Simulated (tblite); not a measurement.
**Geometry relaxation of C6H8BCl**

System: C6H8BCl.
Method: GFN2-xTB geometry optimisation, gas phase (tblite 0.8.0).

It belongs to a series of runs on one base structure; here: H on B replaced by Cl.

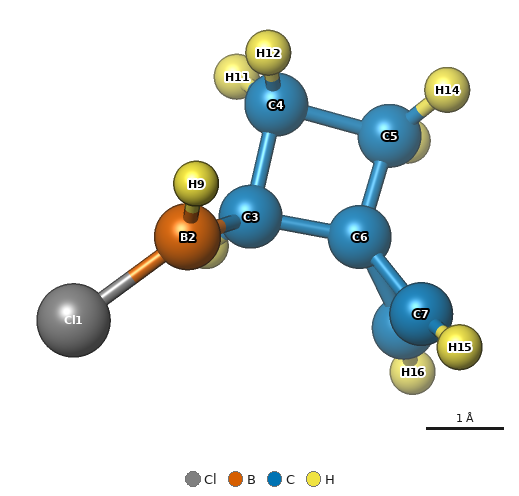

Figure 1. The input geometry (ball-and-stick view, seen at a tilt; atoms are numbered from 1 in the order of the input).

Input file:
```
{"job": {"kind": "relax", "xc": "GFN2-xTB", "basis": "xTB"}, "charge": 0, "multiplicity": 1}
Cl    -2.599100     2.177800    -1.297000
B     -1.207200     1.698300    -0.187700
C     -0.272800     0.498200    -0.573200
C      1.226000     0.767800    -0.462000
C      1.390200    -0.563100     0.320200
C     -0.068700    -0.611700     0.330800
C     -0.956800    -1.223800     1.292500
C     -0.721000    -1.916800     0.166800
H     -0.893500     2.490800     0.626900
H     -0.476600     0.203900    -1.636800
H      1.705400     0.766100    -1.433200
H      1.493400     1.645700     0.137400
H      1.787900    -1.391200    -0.324000
H      1.969500    -0.506900     1.233100
H     -1.505400    -1.238000     2.253900
H     -0.878700    -2.788100    -0.459200
```

The first line tells a small driver script what to run in tblite; the rest is the geometry in Å.

Machine: 1 CPU thread, shared host.

Run as:
```bash
OMP_NUM_THREADS=1 python <driver script> task.json out
```

Log:
```
step      E/eV     max force
  0    -614.84505    3.786
  1    -615.30324    1.680
  2    -615.43977    1.864
  3    -615.48314    1.695
  4    -615.52437    0.516
  5    -615.56007    0.384
  6    -615.58237    0.517
  7    -615.59476    0.323
  8    -615.60374    0.269
  9    -615.61150    0.280
 10    -615.62113    0.361
 11    -615.63105    0.274
 12    -615.63891    0.207
 13    -615.64438    0.177
 14    -615.64948    0.200
 15    -615.65493    0.179
 16    -615.66038    0.175
 17    -615.66511    0.155
 18    -615.66886    0.139
 19    -615.67195    0.140
 20    -615.67461    0.103
 21    -615.67667    0.107
 22    -615.67825    0.100
 23    -615.67984    0.099
 24    -615.68187    0.131
 25    -615.68414    0.117
 26    -615.68596    0.111
 27    -615.68711    0.099
 28    -615.68806    0.093
 29    -615.68925    0.117
 30    -615.69062    0.109
 31    -615.69187    0.124
 32    -615.69281    0.102
 33    -615.69359    0.067
 34    -615.69441    0.071
 35    -615.69525    0.071
 36    -615.69597    0.079
 37    -615.69656    0.059
 38    -615.69709    0.050
 39    -615.69760    0.043
 40    -615.69806    0.053
 41    -615.69845    0.055
 42    -615.69880    0.044
 43    -615.69914    0.045
 44    -615.69947    0.048
 45    -615.69974    0.047
 46    -615.69995    0.037
 47    -615.70015    0.041
 48    -615.70035    0.041
 49    -615.70059    0.039
 50    -615.70083    0.036
 51    -615.70108    0.039
 52    -615.70138    0.046
 53    -615.70181    0.072
 54    -615.70241    0.079
 55    -615.70314    0.069
 56    -615.70393    0.072
 57    -615.70483    0.085
 58    -615.70618    0.155
 59    -615.70828    0.206
 60    -615.71086    0.183
 61    -615.71300    0.206
 62    -615.70976    0.246
 63    -615.71581    0.096
 64    -615.71677    0.098
 65    -615.71991    0.180
 66    -615.72110    0.077
 67    -615.72255    0.062
 68    -615.72340    0.098
 69    -615.72375    0.064
 70    -615.72452    0.052
 71    -615.72514    0.065
 72    -615.72483    0.184
 73    -615.72611    0.083
 74    -615.72655    0.047
 75    -615.72728    0.050
 76    -615.72761    0.050
 77    -615.72788    0.044
 78    -615.72826    0.038
 79    -615.72848    0.028
 80    -615.72853    0.031
 81    -615.72861    0.023
 82    -615.72867    0.025
 83    -615.72875    0.022
 84    -615.72881    0.016
 85    -615.72886    0.015
 86    -615.72890    0.017
 87    -615.72894    0.018
 88    -615.72899    0.016
 89    -615.72903    0.014
 90    -615.72906    0.013
 91    -615.72909    0.013
 92    -615.72912    0.013
 93    -615.72914    0.010
 94    -615.72916    0.009
```

Trajectory as extended XYZ (Å, eV, eV/Å), 7 of the 95 frames kept, from step=0 to step=94:
```
16
Properties=species:S:1:pos:R:3:forces:R:3 step=0 energy=-614.84505
Cl   -2.5991    2.1778   -1.2970    1.3450  -0.5840   1.2290
B    -1.2072    1.6983   -0.1877   -0.8710   0.9880  -1.1450
C    -0.2728    0.4982   -0.5732   -1.1490   2.6830  -2.4110
C     1.2260    0.7678   -0.4620    1.1380   0.0300   0.1860
C     1.3902   -0.5631    0.3202    2.1280   0.4110  -0.9090
C    -0.0687   -0.6117    0.3308   -0.2390  -1.8860   0.4940
C    -0.9568   -1.2238    1.2925   -1.4500  -2.3280   0.2070
C    -0.7210   -1.9168    0.1668   -1.5880  -0.4880   1.7050
H    -0.8935    2.4908    0.6269   -0.3390  -0.2420  -0.0090
H    -0.4766    0.2039   -1.6368   -0.1360  -0.2110   0.7830
H     1.7054    0.7661   -1.4332    0.3090   0.3190   0.0250
H     1.4934    1.6457    0.1374    0.0000  -0.1930  -0.3110
H     1.7879   -1.3912   -0.3240    0.0130   0.6750   0.5910
H     1.9695   -0.5069    1.2331   -0.0260  -0.0460   0.2020
H    -1.5054   -1.2380    2.2539    0.7890   0.2290  -1.1390
H    -0.8787   -2.7881   -0.4592    0.0750   0.6440   0.5020
16
Properties=species:S:1:pos:R:3:forces:R:3 step=16 energy=-615.66038
Cl   -2.5506    2.1093   -1.1596   -0.1220  -0.0180  -0.0160
B    -1.1901    1.7368   -0.2242    0.0260   0.0040  -0.0180
C    -0.2543    0.5492   -0.6556    0.0910  -0.0230  -0.0980
C     1.2771    0.7822   -0.5003    0.0250  -0.0860   0.0710
C     1.4323   -0.5334    0.2819    0.0310  -0.0170   0.0140
C    -0.0791   -0.7033    0.2384    0.0200  -0.0690   0.1220
C    -0.9876   -1.2769    1.2705   -0.0580  -0.0690  -0.0370
C    -0.8475   -1.9819    0.1793   -0.0270   0.0310   0.0380
H    -0.9608    2.4388    0.6845    0.0380  -0.0350   0.1210
H    -0.5013    0.2042   -1.6612    0.0310   0.0180  -0.1490
H     1.8347    0.8242   -1.4375   -0.1150   0.0580   0.1180
H     1.5053    1.6583    0.1064    0.0270  -0.0310  -0.1220
H     1.9688   -1.3134   -0.2615   -0.0050   0.0350   0.0300
H     1.8741   -0.4389    1.2749   -0.0560   0.0070  -0.0360
H    -1.4447   -1.1865    2.2267    0.0710   0.1060  -0.0110
H    -1.0839   -2.8598   -0.3740    0.0250   0.0880  -0.0260
16
Properties=species:S:1:pos:R:3:forces:R:3 step=31 energy=-615.69187
Cl   -2.6226    2.0294   -1.0471   -0.0210  -0.0330  -0.0010
B    -1.1915    1.6727   -0.2119    0.0180  -0.0050   0.0210
C    -0.2204    0.5458   -0.7218   -0.0140   0.0340   0.0060
C     1.3025    0.7753   -0.5117   -0.0220   0.0080  -0.0290
C     1.4305   -0.5290    0.2901    0.0260   0.0240  -0.0110
C    -0.0747   -0.6982    0.1929   -0.0090  -0.0090  -0.0030
C    -0.9965   -1.2181    1.2416   -0.0210   0.0400  -0.0530
C    -0.8807   -1.9476    0.1642   -0.0260  -0.0350   0.1160
H    -0.9649    2.2820    0.7669    0.0000  -0.0080  -0.0030
H    -0.4421    0.2158   -1.7423    0.0320   0.0550   0.0320
H     1.8769    0.8075   -1.4336    0.0150   0.0050  -0.0020
H     1.5183    1.6651    0.0760    0.0200  -0.0120  -0.0290
H     2.0073   -1.3080   -0.2069   -0.0030  -0.0230  -0.0110
H     1.8025   -0.4129    1.3060    0.0590   0.0100   0.0280
H    -1.4046   -1.0535    2.2084   -0.0460  -0.0140  -0.0210
H    -1.1476   -2.8174   -0.3821   -0.0080  -0.0360  -0.0390
16
Properties=species:S:1:pos:R:3:forces:R:3 step=47 energy=-615.70015
Cl   -2.6656    1.9235   -0.9753   -0.0090  -0.0040   0.0230
B    -1.1898    1.6496   -0.1852    0.0060  -0.0180   0.0050
C    -0.1969    0.5594   -0.7287   -0.0090   0.0150  -0.0110
C     1.3264    0.7728   -0.5230   -0.0140   0.0090  -0.0110
C     1.4390   -0.5246    0.2932    0.0080   0.0060  -0.0090
C    -0.0687   -0.6871    0.1878   -0.0090   0.0160   0.0160
C    -1.0240   -1.1779    1.2206   -0.0200  -0.0160  -0.0070
C    -0.8879   -1.9311    0.1631    0.0140  -0.0050   0.0070
H    -0.9734    2.2466    0.8035    0.0060   0.0160  -0.0370
H    -0.4180    0.2453   -1.7526   -0.0120   0.0130   0.0010
H     1.8961    0.7836   -1.4489    0.0180  -0.0050   0.0130
H     1.5618    1.6676    0.0484    0.0010  -0.0020   0.0000
H     2.0030   -1.3140   -0.2025    0.0140  -0.0210   0.0100
H     1.8223   -0.4030    1.3052   -0.0020  -0.0070   0.0100
H    -1.4843   -0.9937    2.1600    0.0110   0.0060   0.0090
H    -1.1477   -2.8080   -0.3771   -0.0010  -0.0010  -0.0190
16
Properties=species:S:1:pos:R:3:forces:R:3 step=63 energy=-615.71581
Cl   -2.7875    1.6352   -0.6701    0.0600   0.0100   0.0470
B    -1.1593    1.6737   -0.1766   -0.0190  -0.0350  -0.0060
C    -0.1714    0.5879   -0.7356   -0.0210  -0.0530  -0.0030
C     1.3513    0.7598   -0.5269    0.0020  -0.0050   0.0170
C     1.4252   -0.5207    0.3191   -0.0410  -0.0060   0.0430
C    -0.0819   -0.6729    0.1766    0.0010  -0.0180  -0.0650
C    -1.0677   -1.1795    1.1705    0.0270   0.0180  -0.0030
C    -0.8970   -1.9191    0.1075    0.0090   0.0190   0.0130
H    -0.8462    2.4635    0.6371   -0.0170  -0.0300  -0.0600
H    -0.4040    0.2839   -1.7592   -0.0410  -0.0150  -0.0100
H     1.9377    0.7201   -1.4409   -0.0100   0.0690  -0.0170
H     1.5961    1.6612    0.0282    0.0920   0.0180  -0.0220
H     1.9988   -1.3338   -0.1289   -0.0220   0.0510   0.0170
H     1.7721   -0.3663    1.3393    0.0130  -0.0410   0.0400
H    -1.5413   -0.9928    2.1033   -0.0260  -0.0440  -0.0170
H    -1.1328   -2.7912   -0.4549   -0.0080   0.0610   0.0260
16
Properties=species:S:1:pos:R:3:forces:R:3 step=78 energy=-615.72826
Cl   -2.8049    1.3867   -0.2830    0.0190   0.0200   0.0080
B    -1.1338    1.6880   -0.1809   -0.0270   0.0130   0.0230
C    -0.1518    0.5975   -0.7322   -0.0140  -0.0100  -0.0070
C     1.3719    0.7520   -0.5230    0.0040   0.0110   0.0020
C     1.4138   -0.5109    0.3547    0.0070   0.0090   0.0010
C    -0.0874   -0.6697    0.1656    0.0080  -0.0050   0.0030
C    -1.1041   -1.1860    1.1240   -0.0100   0.0080  -0.0030
C    -0.9020   -1.9088    0.0556   -0.0060  -0.0070  -0.0180
H    -0.7823    2.6622    0.3727   -0.0050  -0.0060  -0.0130
H    -0.3978    0.3058   -1.7566   -0.0030  -0.0210  -0.0270
H     1.9574    0.6776   -1.4362   -0.0070   0.0030  -0.0060
H     1.6465    1.6657   -0.0023    0.0240   0.0040   0.0240
H     2.0071   -1.3274   -0.0571   -0.0100   0.0010   0.0170
H     1.7196   -0.3403    1.3864    0.0140   0.0010  -0.0070
H    -1.6195   -1.0271    2.0392    0.0030   0.0030   0.0040
H    -1.1403   -2.7565   -0.5383    0.0020  -0.0220   0.0000
16
Properties=species:S:1:pos:R:3:forces:R:3 step=94 energy=-615.72916
Cl   -2.8013    1.3841   -0.2005    0.0020   0.0010   0.0030
B    -1.1318    1.7020   -0.1867    0.0040  -0.0020  -0.0040
C    -0.1561    0.5963   -0.7246   -0.0030  -0.0070   0.0010
C     1.3692    0.7515   -0.5176   -0.0050   0.0020  -0.0010
C     1.4110   -0.5112    0.3606    0.0010   0.0060   0.0010
C    -0.0896   -0.6745    0.1661    0.0040  -0.0030   0.0010
C    -1.1091   -1.2014    1.1154   -0.0050   0.0040  -0.0050
C    -0.8970   -1.9180    0.0444    0.0010   0.0000  -0.0050
H    -0.7691    2.7139    0.2847    0.0020   0.0030   0.0050
H    -0.4014    0.3058   -1.7508   -0.0010   0.0030  -0.0020
H     1.9512    0.6782   -1.4333    0.0010  -0.0040   0.0050
H     1.6497    1.6628    0.0057   -0.0030  -0.0010  -0.0010
H     2.0081   -1.3286   -0.0434   -0.0060   0.0060  -0.0020
H     1.7139   -0.3351    1.3923    0.0000  -0.0040   0.0010
H    -1.6299   -1.0503    2.0291    0.0030   0.0020  -0.0010
H    -1.1252   -2.7668   -0.5527    0.0030  -0.0050   0.0050
```

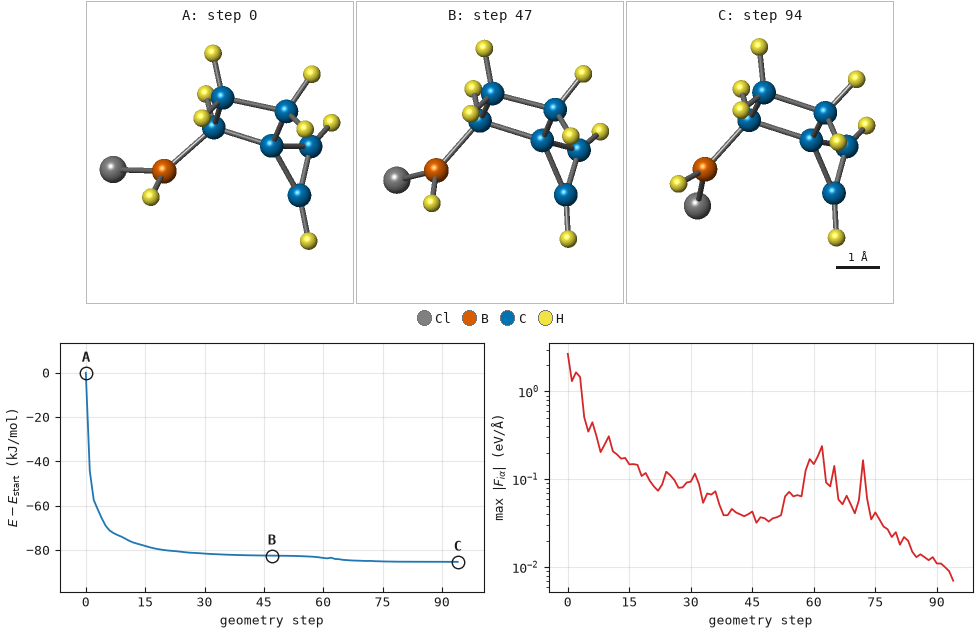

Figure 2. Frames of the relaxation (ball-and-stick view, seen at a tilt) above the curves, on which the letters mark them (steps are counted from 0).

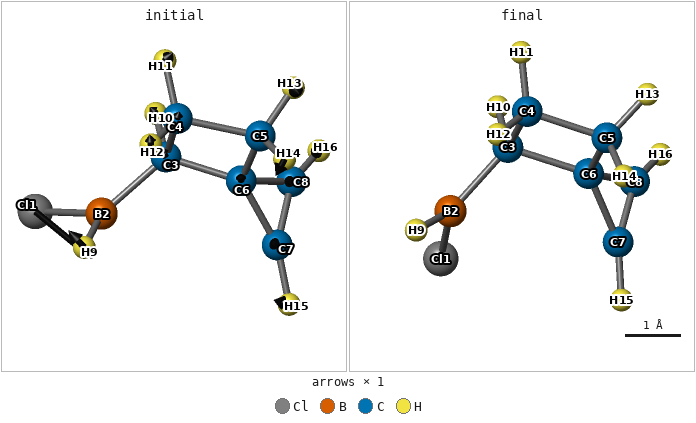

Figure 3. Before (left) and after (right) the relaxation, at one scale (ball-and-stick view, seen at a tilt). The black arrows give the displacements, at true length. The energy falls by 85.3 kJ/mol in 94 geometry steps. Largest force component: 2.7 eV/Å at the start, 0.007 eV/Å at the end. The largest move after the best rigid fit is that of Cl1, 1.36 Å. Largest moves by element: Cl 1.36 Å, H 0.43 Å, C 0.24 Å, B 0.08 Å. Among the contacts that change: Cl1–B2 1.843 → 1.700 Å, C3–C6 1.446 → 1.553 Å, C5–C6 1.460 → 1.522 Å, C7–H15 1.107 → 1.063 Å. Among the angles that change: C5–C6–C8 118.2° → 129.4°, C6–C5–H14 122.0° → 114.4°, B2–C3–C6 121.2° → 114.0°. (Atoms are counted from 1 in the order of the input.)

Summary:

- outcome: converged
- total energy: −615.7292 eV
- wall time: 0.55 s
- peak memory: 0.18 GiB

Hardware: one thread of Arm Neoverse V2. The machine was shared with other jobs.
